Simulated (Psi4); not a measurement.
**DSD-PBEP86/def2-SVP (density fitting for correlation) run of C3H9N (propylamine)**

What is the energy change on altering one bond length of C3H9N (propylamine) at DSD-PBEP86/def2-SVP (density fitting for correlation)? 

The calculation is run with Psi4 1.11.

2 further runs of the same task are left out: 2 set aside as unsound or not needed.

## 1. Starting point

C3H9N has 13 atoms, charge 0, and is taken as a singlet. SMILES: `CCCN`. Geometry: relaxed at PBE0-D4/def2-TZVP. This is one conformer, not always the lowest.

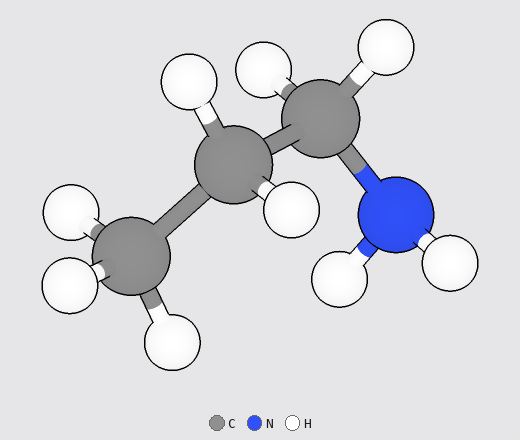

The structure, seen from a chosen angle (carbon grey, nitrogen blue, hydrogen white).

## 2. A single-point energy at DSD-PBEP86/def2-SVP (density fitting for correlation)

calc.inp reads:

```
memory 1600 MB

molecule mol {
  0 1
  C     -1.377900     0.221800     0.509700
  C     -0.298300    -0.788700     0.163000
  C      1.099100    -0.182300     0.067600
  N      1.304000     0.822500    -0.961500
  H     -2.359000    -0.251500     0.588100
  H     -1.167200     0.709300     1.466500
  H     -1.456900     1.003200    -0.251000
  H     -0.539700    -1.277600    -0.788900
  H     -0.282600    -1.582700     0.918600
  H      1.361700     0.270300     1.030600
  H      1.826800    -0.983100    -0.098000
  H      1.066200     0.451400    -1.873800
  H      0.709100     1.626300    -0.805800
  symmetry c1
}

set globals {
  reference            rks
  puream               true
  e_convergence        1e-09
  d_convergence        1e-08
  scf_type             pk
  dft_radial_points    99
  dft_spherical_points 590
  num_frozen_docc      4
}

energy('dsd-pbep86/def2-SVP')
```

Launch:

```sh
$ psi4 -n 1 calc.inp calc.out
```

calc.out:

```text
[...]
  Running in c1 symmetry.
[...]
  Nuclear repulsion =  133.634733854734606
[...]
  Multiplicity = 1
[...]
  Nalpha       = 17
  Nbeta        = 17
[...]
    Number of basis functions: 101
[...]
   @RKS iter   1:  -173.45577826102019   -3.59733e-01   5.70017e-03 ADIIS/DIIS
[...]
   @RKS iter  11:  -173.64005418339207   -9.80549e-12   8.14605e-09 DIIS
[...]
    Orbital Energies [Eh]
    ---------------------
    Doubly Occupied:
       1A    -15.099490     2A    -10.875257     3A    -10.852867
       4A    -10.852124     5A     -1.067106     6A     -0.937790
       7A     -0.820708     8A     -0.719698     9A     -0.612292
      10A     -0.567950    11A     -0.549054    12A     -0.521588
      13A     -0.483322    14A     -0.457388    15A     -0.434725
      16A     -0.426360    17A     -0.332053
[...]
  @RKS Final Energy:  -173.64005418339207
   => Energetics <=
    Nuclear Repulsion Energy =            133.6347338547346055
    One-Electron Energy =                -497.9052945757762245
    Two-Electron Energy =                 198.2152801841496057
    DFT Exchange-Correlation Energy =      -7.5847736465000128
    Empirical Dispersion Energy =           0.0000000000000000
    VV10 Nonlocal Energy =                  0.0000000000000000
    Total Energy =                       -173.6400541833920670
[...]
 Multipole Moments:
 ------------------------------------------------------------------------------------
     Multipole            Electronic (a.u.)      Nuclear  (a.u.)        Total (a.u.)
 ------------------------------------------------------------------------------------
 L = 1.  Multiply by 2.5417464519 to convert [e a0] to [Debye]
 Dipole X            :          1.7668385           -2.2900075           -0.5231689
 Dipole Y            :          0.2461259           -0.3905031           -0.1443771
 Dipole Z            :         -0.8369756            0.8046040           -0.0323716
 Magnitude           :                                                    0.5436896
[...]
```

It took 33 s on 1 thread of AMD EPYC 7R43 (Zen 3), shared host; peak memory 0.76 GiB.

## 3. The distorted shape, same level

calc.py reads:

```python
import psi4

psi4.set_memory('1600 MB')
psi4.set_num_threads(1)
psi4.core.set_output_file('output.dat', False)

geom = psi4.geometry("""
0 1
C
C 1 1.518831
C 2 1.526286 1 113.6233
N 3 1.452809 2 116.62752 1 -62.53009
H 1 1.092116 2 111.50658 3 -178.89163
H 1 1.094311 5 107.65391 2 -122.03706
H 1 1.093385 5 107.14288 6 -115.58528
H 2 1.097001 1 109.7653 5 58.8805
H 2 1.096181 8 106.16869 3 -116.68842
H 3 1.095981 4 107.63758 2 -123.02669
H 3 1.094647 10 106.00673 4 115.10083
H 4 1.013191 3 110.57257 11 66.5138
H 4 1.5181 12 106.94569 3 -120.89487
symmetry c1
""")

options = {'basis': 'def2-SVP', 'puream': True, 'e_convergence': 1e-09, 'd_convergence': 1e-08, 'scf_type': 'pk', 'dft_radial_points': 99, 'dft_spherical_points': 590, 'num_frozen_docc': 4}
psi4.set_options(options)

result = psi4.energy('DSD-PBEP86', molecule=geom)
print('E =', round(result, 9))
```

Launch:

```sh
$ python calc.py
```

output.dat:

```text
[...]
  Running in c1 symmetry.
[...]
  Nuclear repulsion =  131.952340675005075
[...]
  Multiplicity = 1
[...]
  Nalpha       = 17
  Nbeta        = 17
[...]
    Number of basis functions: 101
[...]
   @RKS iter   1:  -173.32769194169262   -4.93503e-01   5.90685e-03 ADIIS/DIIS
[...]
   @RKS iter  13:  -173.54764734782009   -4.17799e-12   3.36792e-09 DIIS
[...]
    Orbital Energies [Eh]
    ---------------------
    Doubly Occupied:
       1A    -15.140295     2A    -10.880973     3A    -10.854218
       4A    -10.851529     5A     -1.048887     6A     -0.932179
       7A     -0.813225     8A     -0.718413     9A     -0.579629
      10A     -0.569029    11A     -0.550802    12A     -0.498543
      13A     -0.472148    14A     -0.455803    15A     -0.431109
      16A     -0.407785    17A     -0.330264
[...]
  @RKS Final Energy:  -173.54764734782009
   => Energetics <=
    Nuclear Repulsion Energy =            131.9523406750050754
    One-Electron Energy =                -494.5347716077418454
    Two-Electron Energy =                 196.5772078006485799
    DFT Exchange-Correlation Energy =      -7.5424242157319057
    Empirical Dispersion Energy =           0.0000000000000000
    VV10 Nonlocal Energy =                  0.0000000000000000
    Total Energy =                       -173.5476473478200887
[...]
 Multipole Moments:
 ------------------------------------------------------------------------------------
     Multipole            Electronic (a.u.)      Nuclear  (a.u.)        Total (a.u.)
 ------------------------------------------------------------------------------------
 L = 1.  Multiply by 2.5417464519 to convert [e a0] to [Debye]
 Dipole X            :         -0.5238125            0.4912156           -0.0325969
 Dipole Y            :         -1.2296046            1.7634201            0.5338154
 Dipole Z            :          1.7844669           -1.9457207           -0.1612538
 Magnitude           :                                                    0.5585913
[...]
```

On the terminal:

```text
E = -173.880545059
```

It took 37 s on 1 thread of AMD EPYC 7R43 (Zen 3), shared host; peak memory 0.76 GiB.

## 4. Outcome

At DSD-PBEP86/def2-SVP (density fitting for correlation), 4 core orbitals frozen:

| quantity | value |
| --- | --- |
| first shape: total energy | -173.96405 Eh |
| first shape: HOMO energy (SCF part's orbitals) | -9.04 eV |
| first shape: LUMO energy (SCF part's orbitals) | 3.45 eV |
| first shape: HOMO–LUMO gap (SCF part's orbitals) | 12.49 eV |
| distorted shape: total energy | -173.88055 Eh |
| distorted shape: HOMO energy (SCF part's orbitals) | -8.99 eV |
| distorted shape: LUMO energy (SCF part's orbitals) | 1.79 eV |
| distorted shape: HOMO–LUMO gap (SCF part's orbitals) | 10.78 eV |
| energy change with the N4–H13 bond stretched from 1.012 to 1.518 Å | 2.272 eV |

**Reading.** With the N4–H13 bond stretched from 1.012 to 1.518 Å the energy rises by 2.27 eV (52 kcal/mol). The first shape isn't relaxed at this level, so the change isn't measured from a minimum.
